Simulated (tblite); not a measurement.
Geometry relaxation, with input and output: C$_{5}$H$_{10}$AlCl

- system: C$_{5}$H$_{10}$AlCl, SMILES C[C@@H]1CC[CH2][Al]1[Cl]
- method: GFN2-xTB geometry optimisation, gas phase (tblite 0.8.0)

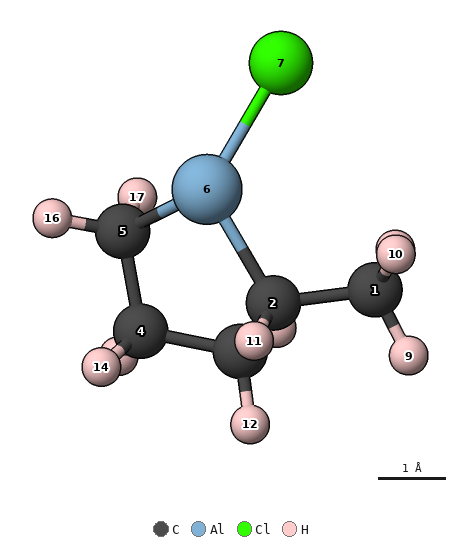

Fig. 1: The structure as given in the input (ball-and-stick view, seen at a tilt; atoms are numbered from 1 in the order of the input). Sticks mark near contacts.

### Summary

| quantity | value |
| --- | --- |
| outcome | converged |
| total energy | −584.0794 eV |
| hardware | 1 CPU thread, shared host |
| wall time | 1.1 s |
| peak memory | 0.18 GiB |

### Input file
```
{"job": {"kind": "relax", "xc": "GFN2-xTB", "basis": "xTB"}, "charge": 0, "multiplicity": 1}
C      2.190100    -0.147600    -0.056700
C      0.805800    -0.455800     0.532000
C     -0.219200    -0.784900    -0.539000
C     -1.646400    -0.542000    -0.007300
C     -1.739100     0.815800     0.689000
Al     0.023800     1.075200     1.500600
Cl     1.028600     3.047100     1.389600
H      2.130800     0.729800    -0.741100
H      2.563100    -1.028100    -0.617600
H      2.899300     0.086100     0.760000
H      0.895900    -1.311300     1.251800
H     -0.121500    -1.839500    -0.871900
H     -0.085900    -0.123700    -1.419700
H     -1.879800    -1.346900     0.738000
H     -2.390000    -0.605100    -0.822100
H     -2.545800     0.819200     1.458500
H     -1.916700     1.623800    -0.060900
```

The first line tells a small driver script what to run in tblite; the rest is the geometry in Å.

Command:
```bash
OMP_NUM_THREADS=1 python <driver script> task.json out
```

### Log
```
step      E/eV     max force
  0    -583.21578    3.031
  1    -583.46805    2.304
  2    -583.67187    1.517
  3    -583.72690    1.082
  4    -583.81263    0.703
  5    -583.85082    0.798
  6    -583.88792    0.507
  7    -583.90336    0.317
  8    -583.91540    0.337
  9    -583.92550    0.300
 10    -583.93373    0.248
 11    -583.94336    0.240
 12    -583.95512    0.315
 13    -583.96662    0.281
 14    -583.97593    0.235
 15    -583.98264    0.230
 16    -583.98933    0.208
 17    -583.99803    0.232
 18    -584.00599    0.230
 19    -584.01143    0.183
 20    -584.01608    0.170
 21    -584.02069    0.172
 22    -584.02566    0.177
 23    -584.03117    0.165
 24    -584.03585    0.155
 25    -584.03937    0.127
 26    -584.04239    0.138
 27    -584.04563    0.141
 28    -584.04886    0.148
 29    -584.05127    0.118
 30    -584.05283    0.092
 31    -584.05435    0.107
 32    -584.05639    0.127
 33    -584.05870    0.146
 34    -584.06084    0.112
 35    -584.06265    0.120
 36    -584.06432    0.109
 37    -584.06594    0.120
 38    -584.06755    0.118
 39    -584.06894    0.069
 40    -584.06976    0.064
 41    -584.07065    0.055
 42    -584.07127    0.055
 43    -584.07167    0.036
 44    -584.07193    0.043
 45    -584.07220    0.042
 46    -584.07249    0.038
 47    -584.07281    0.037
 48    -584.07316    0.041
 49    -584.07357    0.057
 50    -584.07407    0.057
 51    -584.07456    0.057
 52    -584.07495    0.042
 53    -584.07521    0.034
 54    -584.07544    0.040
 55    -584.07565    0.039
 56    -584.07583    0.045
 57    -584.07596    0.034
 58    -584.07606    0.022
 59    -584.07615    0.024
 60    -584.07624    0.024
 61    -584.07634    0.031
 62    -584.07645    0.027
 63    -584.07658    0.027
 64    -584.07673    0.028
 65    -584.07691    0.025
 66    -584.07711    0.030
 67    -584.07735    0.038
 68    -584.07762    0.038
 69    -584.07789    0.033
 70    -584.07809    0.029
 71    -584.07821    0.027
 72    -584.07831    0.022
 73    -584.07843    0.025
 74    -584.07853    0.022
 75    -584.07862    0.019
 76    -584.07870    0.021
 77    -584.07877    0.019
 78    -584.07885    0.017
 79    -584.07892    0.015
 80    -584.07896    0.015
 81    -584.07899    0.014
 82    -584.07902    0.012
 83    -584.07905    0.011
 84    -584.07907    0.012
 85    -584.07909    0.012
 86    -584.07911    0.012
 87    -584.07913    0.012
 88    -584.07917    0.012
 89    -584.07920    0.016
 90    -584.07924    0.016
 91    -584.07928    0.013
 92    -584.07931    0.012
 93    -584.07933    0.012
 94    -584.07935    0.009
```

### Trajectory as extended XYZ (Å, eV, eV/Å), 6 of the 95 frames kept, from step=0 to step=94
```
17
Properties=species:S:1:pos:R:3:forces:R:3 step=0 energy=-583.21578
C     2.1901   -0.1476   -0.0567    0.1850  -0.0530  -0.0870
C     0.8058   -0.4558    0.5320    1.0230  -0.7490   0.5610
C    -0.2192   -0.7849   -0.5390   -0.4210  -0.0640  -0.3960
C    -1.6464   -0.5420   -0.0073   -0.2680  -0.5360   0.5330
C    -1.7391    0.8158    0.6890   -1.1320   0.4210   0.3980
Al    0.0238    1.0752    1.5006    1.2640   2.5480  -1.0480
Cl    1.0286    3.0471    1.3896   -0.8430  -1.6820   0.5110
H     2.1308    0.7298   -0.7411    0.1030  -0.6860   0.4970
H     2.5631   -1.0281   -0.6176   -0.0590   0.5320   0.2160
H     2.8993    0.0861    0.7600   -0.2530  -0.0730  -0.4930
H     0.8959   -1.3113    1.2518    0.0860   0.0270  -0.6900
H    -0.1215   -1.8395   -0.8719   -0.0570   0.5280   0.0600
H    -0.0859   -0.1237   -1.4197    0.1260  -0.3190   0.4590
H    -1.8798   -1.3469    0.7380    0.1300   0.5390  -0.5600
H    -2.3900   -0.6051   -0.8221    0.3450  -0.0950   0.2710
H    -2.5458    0.8192    1.4585   -0.0710   0.1180  -0.8270
H    -1.9167    1.6238   -0.0609   -0.1600  -0.4560   0.5940
17
Properties=species:S:1:pos:R:3:forces:R:3 step=19 energy=-584.01143
C     2.2582   -0.2190   -0.0827   -0.0590  -0.0530   0.0000
C     0.8826   -0.4638    0.5559   -0.1230   0.1280   0.0460
C    -0.2157   -0.7310   -0.4931    0.0190  -0.0840  -0.0510
C    -1.6406   -0.5266    0.0573    0.0270  -0.0340  -0.0110
C    -1.8469    0.8921    0.6084    0.0490   0.0490   0.0920
Al    0.0369    1.2510    1.1826    0.0140   0.1260  -0.0010
Cl    0.9952    2.9403    1.7511    0.0000   0.0440   0.0960
H     2.2183    0.6213   -0.7784   -0.0070   0.0060   0.0330
H     2.6038   -1.0920   -0.6357    0.0080  -0.0770  -0.0020
H     2.9958    0.0135    0.6860   -0.0130  -0.0010  -0.0320
H     0.9667   -1.3358    1.2196   -0.0620   0.0640  -0.0990
H    -0.1482   -1.7397   -0.8993    0.0760  -0.1490  -0.0690
H    -0.0730   -0.0317   -1.3253   -0.0220   0.0220   0.0110
H    -1.8287   -1.2464    0.8552    0.1250  -0.0750   0.0100
H    -2.3502   -0.7376   -0.7454   -0.0420  -0.0490  -0.0160
H    -2.6051    0.8703    1.3959   -0.0540   0.0500   0.0220
H    -2.2561    1.5470   -0.1688    0.0650   0.0320  -0.0290
17
Properties=species:S:1:pos:R:3:forces:R:3 step=38 energy=-584.06755
C     2.2737   -0.2737   -0.1327   -0.0110   0.0120   0.0210
C     0.8722   -0.3527    0.4836    0.0320   0.0050   0.0210
C    -0.2187   -0.6911   -0.5466    0.0120  -0.0060  -0.0160
C    -1.6021   -0.5439    0.0985   -0.0240   0.0140   0.0250
C    -1.8478    0.8980    0.5693    0.0080   0.1110   0.0400
Al    0.0113    1.3374    1.1744    0.0200  -0.0540   0.0160
Cl    0.8768    2.9213    2.0904   -0.0260   0.0340   0.0160
H     2.3266    0.5255   -0.8731   -0.0060  -0.0540  -0.0090
H     2.5455   -1.2140   -0.6181   -0.0240   0.0370   0.0130
H     3.0148   -0.0623    0.6387   -0.0190  -0.0070  -0.0240
H     0.8765   -1.1720    1.2190    0.0600  -0.0090  -0.0280
H    -0.1057   -1.7053   -0.9391    0.0400  -0.0300   0.0000
H    -0.1466    0.0017   -1.3907   -0.0120   0.0140  -0.0210
H    -1.6435   -1.2082    0.9636   -0.0120  -0.0750   0.0090
H    -2.3753   -0.8574   -0.6051   -0.0280  -0.0640  -0.0360
H    -2.6428    0.9138    1.3224   -0.0130   0.0350  -0.0320
H    -2.2219    1.4948   -0.2710    0.0020   0.0380   0.0040
17
Properties=species:S:1:pos:R:3:forces:R:3 step=56 energy=-584.07583
C     2.2724   -0.2805   -0.1567    0.0070  -0.0030  -0.0060
C     0.8850   -0.3533    0.4896    0.0160  -0.0070  -0.0080
C    -0.2168   -0.6918   -0.5316    0.0050  -0.0010  -0.0060
C    -1.6021   -0.5440    0.1126   -0.0030   0.0120  -0.0030
C    -1.8347    0.9093    0.5634   -0.0010   0.0120   0.0040
Al    0.0175    1.3221    1.2087   -0.0450  -0.0060   0.0000
Cl    0.7780    2.9315    2.1733    0.0150  -0.0030   0.0120
H     2.3064    0.4890   -0.9277   -0.0140  -0.0020   0.0080
H     2.5327   -1.2347   -0.6184    0.0080   0.0030   0.0000
H     3.0313   -0.0450    0.5888   -0.0090   0.0060  -0.0080
H     0.9108   -1.1809    1.2148    0.0100   0.0070   0.0150
H    -0.0942   -1.7043   -0.9271   -0.0040  -0.0110   0.0110
H    -0.1524    0.0040   -1.3744    0.0040  -0.0060  -0.0130
H    -1.6498   -1.2060    0.9815    0.0050   0.0010  -0.0040
H    -2.3714   -0.8681   -0.5933   -0.0110  -0.0050  -0.0030
H    -2.6619    0.9582    1.2790    0.0080   0.0030  -0.0120
H    -2.1579    1.5065   -0.2991    0.0080   0.0000   0.0130
17
Properties=species:S:1:pos:R:3:forces:R:3 step=75 energy=-584.07862
C     2.2636   -0.2626   -0.1768    0.0110   0.0090  -0.0060
C     0.8880   -0.3505    0.4917    0.0000  -0.0060  -0.0130
C    -0.2154   -0.7159   -0.5179   -0.0080  -0.0050  -0.0010
C    -1.6046   -0.5359    0.1110   -0.0050   0.0080  -0.0030
C    -1.8288    0.9242    0.5453    0.0060   0.0050   0.0050
Al    0.0116    1.3122    1.2326   -0.0030  -0.0010  -0.0060
Cl    0.7827    2.8702    2.2722    0.0000  -0.0050   0.0010
H     2.2630    0.4850   -0.9688   -0.0070   0.0120  -0.0110
H     2.5406   -1.2222   -0.6168    0.0120   0.0030   0.0060
H     3.0288    0.0163    0.5461    0.0040  -0.0070   0.0170
H     0.9390   -1.1700    1.2255   -0.0020   0.0010   0.0040
H    -0.1019   -1.7449   -0.8718   -0.0030  -0.0050   0.0010
H    -0.1389   -0.0573   -1.3889   -0.0060   0.0070   0.0130
H    -1.6686   -1.1857    0.9886   -0.0040   0.0010  -0.0150
H    -2.3704   -0.8582   -0.5998   -0.0080  -0.0140   0.0100
H    -2.6741    0.9849    1.2380    0.0050   0.0110   0.0020
H    -2.1216    1.5227   -0.3267    0.0090  -0.0120  -0.0030
17
Properties=species:S:1:pos:R:3:forces:R:3 step=94 energy=-584.07935
C     2.2613   -0.2505   -0.1799    0.0020  -0.0010   0.0010
C     0.8864   -0.3600    0.4880   -0.0050   0.0030   0.0020
C    -0.2212   -0.7276   -0.5164   -0.0050   0.0020   0.0020
C    -1.6080   -0.5357    0.1156   -0.0020   0.0000   0.0050
C    -1.8222    0.9303    0.5344    0.0000   0.0010  -0.0020
Al    0.0148    1.3021    1.2359    0.0000   0.0030   0.0010
Cl    0.7901    2.8423    2.2989    0.0010  -0.0060  -0.0040
H     2.2490    0.4955   -0.9736   -0.0040   0.0060  -0.0010
H     2.5598   -1.2051   -0.6158    0.0010  -0.0080  -0.0040
H     3.0177    0.0433    0.5467    0.0080   0.0020   0.0040
H     0.9480   -1.1808    1.2194   -0.0010  -0.0010  -0.0030
H    -0.1150   -1.7591   -0.8654    0.0040   0.0030   0.0030
H    -0.1456   -0.0726   -1.3897    0.0010   0.0010   0.0010
H    -1.6719   -1.1752    1.0004    0.0020  -0.0080   0.0020
H    -2.3788   -0.8645   -0.5870    0.0010   0.0010   0.0010
H    -2.6720    1.0090    1.2195   -0.0020  -0.0010  -0.0030
H    -2.0995    1.5206   -0.3477   -0.0010   0.0020  -0.0040
```

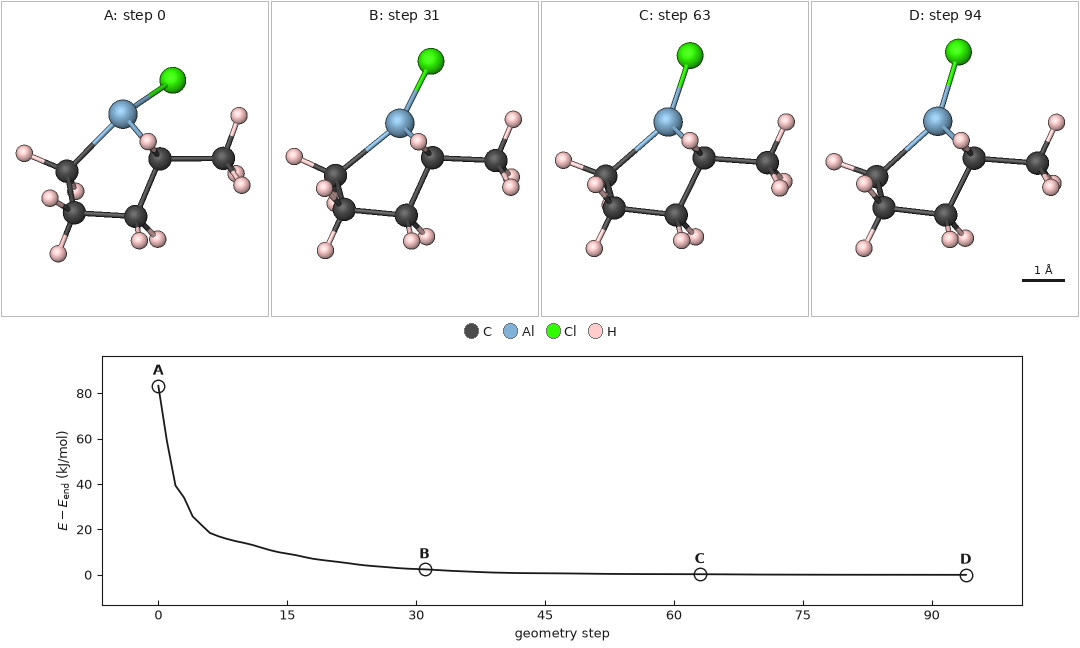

Fig. 2: Frames of the relaxation (ball-and-stick view, seen at a tilt) above the curves, on which the letters mark them (steps are counted from 0).

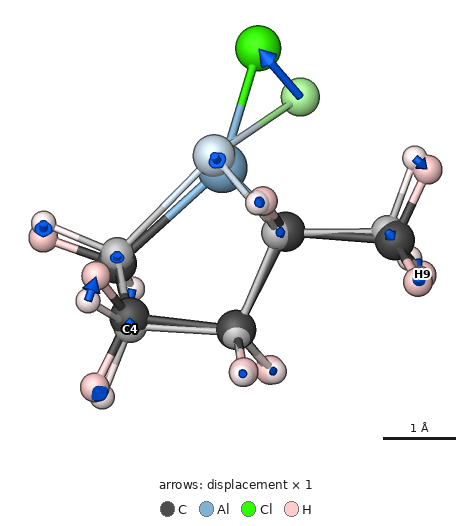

Fig. 3: Start (faint) and end (solid) with the displacements as blue arrows, at true length (ball-and-stick view, seen at a tilt). The two geometries are laid on each other by the best rigid fit. The largest move after the best rigid fit is that of Cl7, 0.97 Å. Largest moves by element: Cl 0.97 Å, H 0.37 Å, Al 0.35 Å, C 0.21 Å. Among the contacts that change: Al6–Cl7 2.216 → 2.026 Å, C2–Al6 1.973 → 2.020 Å, C5–Al6 1.958 → 2.001 Å, C4–H14 1.122 → 1.094 Å. Among the angles that change: C5–Al6–Cl7 120.4° → 132.6°, C2–Al6–Cl7 119.1° → 130.9°, Al6–C5–H16 111.4° → 118.7°. Over 94 geometry steps the energy falls by 83.3 kJ/mol. The largest force component goes from 2.5 to 0.008 eV/Å. (Atoms are counted from 1 in the order of the input.)

Hardware used: one thread of Arm Neoverse N1. The machine was shared with other jobs.
